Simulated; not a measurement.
## Molecular dynamics of TiSi16 (part 1 of 4)

- system: TiSi16 (defect cell, 17 atoms in the cell)
- method: DFT PBEsol, scalar-relativistic, plane waves, PAW, PAW set soft_1, no spin polarisation

It belongs to a series of runs on one base structure; here: dynamics from the start. Figures and captions count atoms from 1; the log counts them from 0 in places.

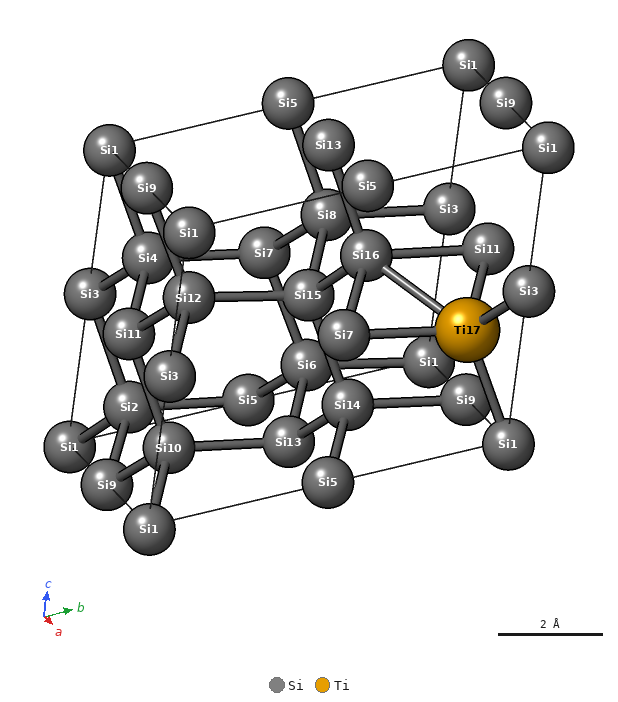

The structure as given in the input (ball-and-stick view of the cell of the calculation, seen slightly off an axis; atoms are numbered from 1 in the order of the input). An atom can appear more than once, as a periodic image.

### Summary

- outcome: finished
- mean temperature over the second half: 932 K
- trajectory: 180 steps, 360 fs
- ensemble: nvt_langevin
- temperature in the input: 1200.0 K
- time step: 2 fs
- electrons treated: 76
- potential energy (free energy of the electrons) (last step): −12413.5489 eV
- Fermi energy (last step): 7.352 eV
- largest force (length of the vector) (last step): 3.669 eV/Å
- hardware: 1 thread of Arm Neoverse V1, 24 GiB of memory available, shared host
- wall time: 17 min
- peak memory: 0.63 GiB

### Notes

Warnings of the run: the PAW datasets were made with another functional. The k-point mesh is coarse for a cell of this size, so the results may not be converged. So short a trajectory is not equilibrated. The logged temperature at the start can lie below the typed one, since it is counted over all degrees of freedom.

### Input file
```yaml
crystal:
  lattice:
    - [0.0, 5.43, 5.43]
    - [5.43, 0.0, 5.43]
    - [5.43, 5.43, 0.0]
  atoms:
    - { symbol: Si, position: [0.00414118, 0.00426314, -0.01181464] }
    - { symbol: Si, position: [0.12835027, 0.12849387, 0.12166023] }
    - { symbol: Si, position: [0.0038887, 0.00394802, 0.50383725] }
    - { symbol: Si, position: [0.12503654, 0.12535816, 0.62463116] }
    - { symbol: Si, position: [-0.00388503, 0.50184309, 0.00149162] }
    - { symbol: Si, position: [0.12873436, 0.62227326, 0.12180716] }
    - { symbol: Si, position: [0.00420395, 0.48884517, 0.50386416] }
    - { symbol: Si, position: [0.12855924, 0.62196332, 0.62817265] }
    - { symbol: Si, position: [0.50170251, -0.00373046, 0.00146636] }
    - { symbol: Si, position: [0.62210172, 0.12888192, 0.12182803] }
    - { symbol: Si, position: [0.48856063, 0.00435031, 0.5038933] }
    - { symbol: Si, position: [0.62183008, 0.12866017, 0.62813241] }
    - { symbol: Si, position: [0.50202888, 0.50218012, 0.0016392] }
    - { symbol: Si, position: [0.62557916, 0.62574328, 0.12509563] }
    - { symbol: Si, position: [0.50185443, 0.50196747, 0.49564931] }
    - { symbol: Si, position: [0.62215589, 0.62234488, 0.6283269] }
    - { symbol: Ti, position: [0.87517498, 0.87539529, 0.37483807] }
basis:
  ecutwfc: 420.0
kpoints:
  mp_grid: { grid: [2, 2, 2] }
hamiltonian:
  xc: pbesol
  pseudopotentials: { kind: paw, paw: { folder: soft_1 } }
scf:
  occupations: { method: fermi_dirac, width: 0.02 }
  lower_state_search: "off"
md:
  timestep: 2
  n_steps: 180
  ensemble: nvt_langevin
  temperature: 1200.0
  initial_velocities: maxwell_boltzmann
  seed: 265684
  friction: 0.005
```

Run as:
```bash
dft run input.yaml --threads 1 --pin off --max-ram 3072MiB --backend cpu --events-out ev --progress --plain --runs-dir out
```

### Output
```
Warning: md: disabling space-group detection — thermal motion breaks the input geometry's symmetry, so no spatial operation reduces the k-mesh or symmetrises the density; time reversal is kept, so that k and −k are solved as one point where they differ and the mesh holds both, and exact exchange and, on two spinor components, a DFT+U term hold to it where the run has them: on two components no moment then forms, and a state that bears one, which a typed moment (crystal.atoms[].spin; refused beside efield: under a hybrid functional) reaches, can lie lower, under hf by electronvolts; crystal.symmetry.detect: false (a key that needs symmetry detection or time reversal refuses this as the deck is read) with time_reversal: false beside it drops time reversal too
Warning: [file] the record states the generating functional pbe (its physics header spells it `PBE`), which answers neither for hamiltonian.xc's functional nor for the pbesol family's — results may be inconsistent (PPs are generated against a specific XC)
Warning: [file] the record states the generating functional pbe (its physics header spells it `PBE`), which answers neither for hamiltonian.xc's functional nor for the pbesol family's — results may be inconsistent (PPs are generated against a specific XC)
Engine: dft, aarch64-unknown-linux-gnu
Pseudopotentials: kind: paw
Pseudopotential: Si, paw, valence charge 4, recommended cutoff 420 eV (normal), [file]
Pseudopotential: Ti, paw, valence charge 12, recommended cutoff 420 eV (normal), [file]
Functional definition: PBEsol
  exchange = pbesol_x
  correlation = pbesol_c
Crystal: 17 atoms, lattice volume = 320.206 Å³
Basis set: ecut = 420 eV, 6231 PW (Γ), exchange–correlation on 108×108×108 points (8 copies of the dense FFT grid, shifted against one another)
Bands: 55, of which v1, the nominal top of the filled ones, is band 38 counted from 1 (37 counted from 0)
Symmetry: 1 space group operations
k-points: 8
Non-local potential: Si, projectors of the file, l = 0: 2, l = 1: 2, l = 2: 1
Non-local potential: Ti, projectors of the file, l = 0: 3, l = 1: 2, l = 2: 3, l = 3: 1
PAW form: soft (Blöchl's): semilocal exchange-correlation on the pseudo side does not see the compensation charge
PAW frozen core: Si, regenerated for the run's functional, and the local potential with it (the file was generated under x = pbe(κ = 0.804, μ = 0.2195149727645171), c = pbe(β = 0.06672455060314922))
PAW frozen core: Ti, regenerated for the run's functional, and the local potential with it (the file was generated under x = pbe(κ = 0.804, μ = 0.2195149727645171), c = pbe(β = 0.06672455060314922))
PAW one-centre angular grid: Si, 110 points (default); XC on 64 Gauss nodes
PAW one-centre angular grid: Ti, 590 points (default); XC on 64 Gauss nodes
Initial density: superposition of atomic densities (chi_scale 0.1, normalization cell, long waves kept (reshape's long-wave potential 0.02 eV rms))
Initial wavefunctions: pseudopotential atomic-orbital guess
Functional: x = pbesol(κ = 0.804, μ = 0.12345679012345678), c = pbesol(β = 0.046)
SCF iter   1: F=—  HF=-12422.363823 eV  |F-HF|=—  |Δ(HF+E_count)|=         —  Δρ=9.10e-2  dr2=7.16e1  ethr=3.10e-3  ⟨swp⟩=7.0  Hψ=2199  notcnv=0  defer=38
preconditioner: auto → Kerker (q_TF=auto, 2.147 Å⁻¹)  [metal: Δε(μ)=0.016 eV  Ē_g=7.555 eV  σ=0.020 eV  W_gap=0.19  n_scr=58 (ndim 8)  ℏωp=17.1 eV  f_vac=0.000  D(μ)=40.19/eV (n_scr^D=560)]
SCF iter   2: F=—  HF=-12418.015467 eV  |F-HF|=—  |Δ(HF+E_count)|=    4.35e0  Δρ=4.51e-2  dr2=1.95e1  ethr=3.10e-3  ⟨swp⟩=4.0  Hψ=886  notcnv=0  defer=63
SCF iter   3: F=—  HF=-12415.867948 eV  |F-HF|=—  |Δ(HF+E_count)|=    2.15e0  Δρ=5.93e-3  dr2=2.57e-1  ethr=3.10e-3  ⟨swp⟩=3.2  Hψ=749  notcnv=0  defer=63
SCF iter   4: F=—  HF=-12415.843104 eV  |F-HF|=—  |Δ(HF+E_count)|=   2.48e-2  Δρ=2.04e-3  dr2=2.78e-2  ethr=3.39e-4  ⟨swp⟩=3.1  Hψ=642  notcnv=0  defer=58
SCF iter   5: F=—  HF=-12415.844488 eV  |F-HF|=—  |Δ(HF+E_count)|=   1.38e-3  Δρ=5.50e-4  dr2=1.80e-3  ethr=3.66e-5  ⟨swp⟩=3.4  Hψ=628  notcnv=0  defer=58
SCF iter   6: F=—  HF=-12415.844635 eV  |F-HF|=—  |Δ(HF+E_count)|=   1.47e-4  Δρ=1.82e-4  dr2=1.78e-4  ethr=2.36e-6  ⟨swp⟩=2.0  Hψ=574  notcnv=0  defer=58
SCF iter   7: F=—  HF=-12415.844616 eV  |F-HF|=—  |Δ(HF+E_count)|=   1.95e-5  Δρ=6.39e-5  dr2=1.70e-5  ethr=2.34e-7  ⟨swp⟩=2.5  Hψ=685  notcnv=0  defer=58
SCF iter   8: F=—  HF=-12415.844612 eV  |F-HF|=—  |Δ(HF+E_count)|=   3.54e-6  Δρ=2.12e-5  dr2=2.05e-6  ethr=2.24e-8  ⟨swp⟩=2.0  Hψ=683  notcnv=0  defer=58
SCF iter   9: F=—  HF=-12415.844571 eV  |F-HF|=—  |Δ(HF+E_count)|=   4.09e-5  Δρ=3.37e-6  dr2=7.12e-8  ethr=2.69e-9  ⟨swp⟩=2.0  Hψ=637  notcnv=0  defer=58
SCF iter  10: F=-12415.844571 eV  HF=-12415.844571 eV  |F-HF|=1.38e-9  |Δ(HF+E_count)|=   6.78e-9  Δρ=9.10e-7  dr2=5.83e-9  ethr=2.24e-11  ⟨swp⟩=4.9  Hψ=1381  notcnv=0
SCF 1 converged in 10 iterations: F = -12415.844571 eV  dr2 = 5.83e-9
  greatest PAW one-centre occupation: 0.998 electrons in one spin orbital (limit 2), on the Ti atom at site 16 (counted from 0), in its partial waves of l = 0
md step     0: t =     0.00 fs  T =  1129.4 K  F+E_penalty+E_count = -12415.84457113 eV  E_kin = 2.481792 eV  (10 SCF iters)
Initial density: handed on by an earlier stage of this run
Initial wavefunctions: those handed on with the density
iter 1 solved again at ethr=2.32e-5 eV; its pass at ethr=3.10e-3 eV (dr2=1.76e-2 eV) is discarded
SCF iter   1: F=—  HF=-12415.814675 eV  |F-HF|=—  |Δ(HF+E_count)|=         —  Δρ=1.92e-3  dr2=1.97e-2  ethr=2.32e-5  ⟨swp⟩=6.4  Hψ=2451  notcnv=0  defer=4
preconditioner: auto → Kerker (q_TF=auto, 2.147 Å⁻¹)  [metal: Δε(μ)=0.026 eV  Ē_g=7.521 eV  σ=0.020 eV  W_gap=0.29  n_scr=58 (ndim 8)  ℏωp=17.1 eV  f_vac=0.000  D(μ)=14.89/eV (n_scr^D=136)]
SCF iter   2: F=—  HF=-12415.811673 eV  |F-HF|=—  |Δ(HF+E_count)|=   3.00e-3  Δρ=1.10e-3  dr2=7.02e-3  ethr=2.32e-5  ⟨swp⟩=1.4  Hψ=452  notcnv=0  defer=3
SCF iter   3: F=—  HF=-12415.810140 eV  |F-HF|=—  |Δ(HF+E_count)|=   1.53e-3  Δρ=1.16e-4  dr2=6.22e-5  ethr=9.24e-6  ⟨swp⟩=3.2  Hψ=686  notcnv=0  defer=4
SCF iter   4: F=—  HF=-12415.810167 eV  |F-HF|=—  |Δ(HF+E_count)|=   2.69e-5  Δρ=4.41e-5  dr2=1.32e-5  ethr=8.19e-8  ⟨swp⟩=2.4  Hψ=731  notcnv=0  defer=2
SCF iter   5: F=—  HF=-12415.810113 eV  |F-HF|=—  |Δ(HF+E_count)|=   5.42e-5  Δρ=1.34e-5  dr2=1.85e-6  ethr=1.74e-8  ⟨swp⟩=2.1  Hψ=727  notcnv=0
SCF iter   6: F=—  HF=-12415.810113 eV  |F-HF|=—  |Δ(HF+E_count)|=   2.51e-7  Δρ=4.84e-6  dr2=1.38e-7  ethr=2.43e-9  ⟨swp⟩=2.4  Hψ=727  notcnv=0
SCF iter   7: F=-12415.810113 eV  HF=-12415.810113 eV  |F-HF|=6.73e-10  |Δ(HF+E_count)|=   3.41e-9  Δρ=8.97e-7  dr2=3.43e-9  ethr=2.24e-11  ⟨swp⟩=5.2  Hψ=1515  notcnv=0
SCF 2 converged in 7 iterations: F = -12415.810113 eV  dr2 = 3.43e-9
md step     1: t =     2.00 fs  T =  1118.6 K  F+E_penalty+E_count = -12415.81011272 eV  E_kin = 2.457979 eV  (7 SCF iters)
[... from here on the SCF iterations and repeated set-up lines of each step are left out, up to the last step ...]
md step     2: t =     4.00 fs  T =  1048.6 K  F+E_penalty+E_count = -12415.70724564 eV  E_kin = 2.304245 eV  (7 SCF iters)
md step     3: t =     6.00 fs  T =  1041.1 K  F+E_penalty+E_count = -12415.54148204 eV  E_kin = 2.287839 eV  (7 SCF iters)
md step     4: t =     8.00 fs  T =   931.9 K  F+E_penalty+E_count = -12415.32047549 eV  E_kin = 2.047842 eV  (8 SCF iters)
md step     5: t =    10.00 fs  T =   925.1 K  F+E_penalty+E_count = -12415.05557326 eV  E_kin = 2.032754 eV  (6 SCF iters)
md step     6: t =    12.00 fs  T =   753.3 K  F+E_penalty+E_count = -12414.76704373 eV  E_kin = 1.655306 eV  (6 SCF iters)
md step     7: t =    14.00 fs  T =   602.0 K  F+E_penalty+E_count = -12414.49108398 eV  E_kin = 1.322909 eV  (6 SCF iters)
md step     8: t =    16.00 fs  T =   465.5 K  F+E_penalty+E_count = -12414.26514503 eV  E_kin = 1.022950 eV  (6 SCF iters)
md step     9: t =    18.00 fs  T =   407.6 K  F+E_penalty+E_count = -12414.10772060 eV  E_kin = 0.895718 eV  (5 SCF iters)
md step    10: t =    20.00 fs  T =   384.5 K  F+E_penalty+E_count = -12414.00911623 eV  E_kin = 0.844962 eV  (6 SCF iters)
md step    11: t =    22.00 fs  T =   384.1 K  F+E_penalty+E_count = -12413.97441221 eV  E_kin = 0.843966 eV  (5 SCF iters)
md step    12: t =    24.00 fs  T =   462.7 K  F+E_penalty+E_count = -12414.01037977 eV  E_kin = 1.016763 eV  (5 SCF iters)
md step    13: t =    26.00 fs  T =   483.5 K  F+E_penalty+E_count = -12414.09294887 eV  E_kin = 1.062343 eV  (5 SCF iters)
md step    14: t =    28.00 fs  T =   563.7 K  F+E_penalty+E_count = -12414.20285910 eV  E_kin = 1.238634 eV  (5 SCF iters)
md step    15: t =    30.00 fs  T =   620.4 K  F+E_penalty+E_count = -12414.32374614 eV  E_kin = 1.363254 eV  (5 SCF iters)
md step    16: t =    32.00 fs  T =   679.7 K  F+E_penalty+E_count = -12414.44104103 eV  E_kin = 1.493653 eV  (5 SCF iters)
md step    17: t =    34.00 fs  T =   738.7 K  F+E_penalty+E_count = -12414.54428106 eV  E_kin = 1.623205 eV  (5 SCF iters)
md step    18: t =    36.00 fs  T =   808.1 K  F+E_penalty+E_count = -12414.62628663 eV  E_kin = 1.775784 eV  (5 SCF iters)
md step    19: t =    38.00 fs  T =   847.3 K  F+E_penalty+E_count = -12414.67986836 eV  E_kin = 1.861885 eV  (6 SCF iters)
md step    20: t =    40.00 fs  T =   846.9 K  F+E_penalty+E_count = -12414.70397154 eV  E_kin = 1.861090 eV  (7 SCF iters)
md step    21: t =    42.00 fs  T =   790.1 K  F+E_penalty+E_count = -12414.70212468 eV  E_kin = 1.736226 eV  (6 SCF iters)
md step    22: t =    44.00 fs  T =   780.5 K  F+E_penalty+E_count = -12414.68487750 eV  E_kin = 1.715102 eV  (5 SCF iters)
md step    23: t =    46.00 fs  T =   841.3 K  F+E_penalty+E_count = -12414.65530781 eV  E_kin = 1.848757 eV  (5 SCF iters)
md step    24: t =    48.00 fs  T =   818.8 K  F+E_penalty+E_count = -12414.60892389 eV  E_kin = 1.799355 eV  (5 SCF iters)
md step    25: t =    50.00 fs  T =   788.6 K  F+E_penalty+E_count = -12414.56042336 eV  E_kin = 1.732897 eV  (5 SCF iters)
md step    26: t =    52.00 fs  T =   799.3 K  F+E_penalty+E_count = -12414.51706494 eV  E_kin = 1.756501 eV  (5 SCF iters)
md step    27: t =    54.00 fs  T =   801.8 K  F+E_penalty+E_count = -12414.47562384 eV  E_kin = 1.761848 eV  (5 SCF iters)
md step    28: t =    56.00 fs  T =   701.3 K  F+E_penalty+E_count = -12414.42248421 eV  E_kin = 1.541034 eV  (5 SCF iters)
md step    29: t =    58.00 fs  T =   648.9 K  F+E_penalty+E_count = -12414.36507451 eV  E_kin = 1.425858 eV  (5 SCF iters)
md step    30: t =    60.00 fs  T =   609.7 K  F+E_penalty+E_count = -12414.31697618 eV  E_kin = 1.339758 eV  (7 SCF iters)
md step    31: t =    62.00 fs  T =   604.4 K  F+E_penalty+E_count = -12414.26662735 eV  E_kin = 1.328149 eV  (5 SCF iters)
md step    32: t =    64.00 fs  T =   603.8 K  F+E_penalty+E_count = -12414.19867464 eV  E_kin = 1.326905 eV  (5 SCF iters)
md step    33: t =    66.00 fs  T =   545.7 K  F+E_penalty+E_count = -12414.11735718 eV  E_kin = 1.199150 eV  (5 SCF iters)
md step    34: t =    68.00 fs  T =   497.8 K  F+E_penalty+E_count = -12414.04255134 eV  E_kin = 1.093943 eV  (5 SCF iters)
md step    35: t =    70.00 fs  T =   480.3 K  F+E_penalty+E_count = -12413.98508293 eV  E_kin = 1.055432 eV  (5 SCF iters)
md step    36: t =    72.00 fs  T =   483.3 K  F+E_penalty+E_count = -12413.94660369 eV  E_kin = 1.061915 eV  (5 SCF iters)
md step    37: t =    74.00 fs  T =   468.3 K  F+E_penalty+E_count = -12413.92229861 eV  E_kin = 1.028948 eV  (6 SCF iters)
md step    38: t =    76.00 fs  T =   493.6 K  F+E_penalty+E_count = -12413.92665000 eV  E_kin = 1.084663 eV  (5 SCF iters)
md step    39: t =    78.00 fs  T =   518.2 K  F+E_penalty+E_count = -12413.96013237 eV  E_kin = 1.138636 eV  (5 SCF iters)
md step    40: t =    80.00 fs  T =   546.2 K  F+E_penalty+E_count = -12414.01052782 eV  E_kin = 1.200336 eV  (7 SCF iters)
md step    41: t =    82.00 fs  T =   610.1 K  F+E_penalty+E_count = -12414.06512883 eV  E_kin = 1.340625 eV  (5 SCF iters)
md step    42: t =    84.00 fs  T =   600.9 K  F+E_penalty+E_count = -12414.10526500 eV  E_kin = 1.320510 eV  (5 SCF iters)
md step    43: t =    86.00 fs  T =   654.8 K  F+E_penalty+E_count = -12414.12228824 eV  E_kin = 1.438777 eV  (5 SCF iters)
md step    44: t =    88.00 fs  T =   634.0 K  F+E_penalty+E_count = -12414.12577346 eV  E_kin = 1.393250 eV  (5 SCF iters)
md step    45: t =    90.00 fs  T =   594.1 K  F+E_penalty+E_count = -12414.11907853 eV  E_kin = 1.305526 eV  (5 SCF iters)
md step    46: t =    92.00 fs  T =   604.6 K  F+E_penalty+E_count = -12414.11273911 eV  E_kin = 1.328547 eV  (5 SCF iters)
md step    47: t =    94.00 fs  T =   570.2 K  F+E_penalty+E_count = -12414.11828481 eV  E_kin = 1.252954 eV  (5 SCF iters)
md step    48: t =    96.00 fs  T =   680.5 K  F+E_penalty+E_count = -12414.13359852 eV  E_kin = 1.495369 eV  (5 SCF iters)
md step    49: t =    98.00 fs  T =   679.9 K  F+E_penalty+E_count = -12414.15515615 eV  E_kin = 1.494089 eV  (6 SCF iters)
md step    50: t =   100.00 fs  T =   655.8 K  F+E_penalty+E_count = -12414.18010499 eV  E_kin = 1.441165 eV  (7 SCF iters)
md step    51: t =   102.00 fs  T =   611.6 K  F+E_penalty+E_count = -12414.18804150 eV  E_kin = 1.343868 eV  (5 SCF iters)
md step    52: t =   104.00 fs  T =   609.2 K  F+E_penalty+E_count = -12414.17559758 eV  E_kin = 1.338714 eV  (5 SCF iters)
```
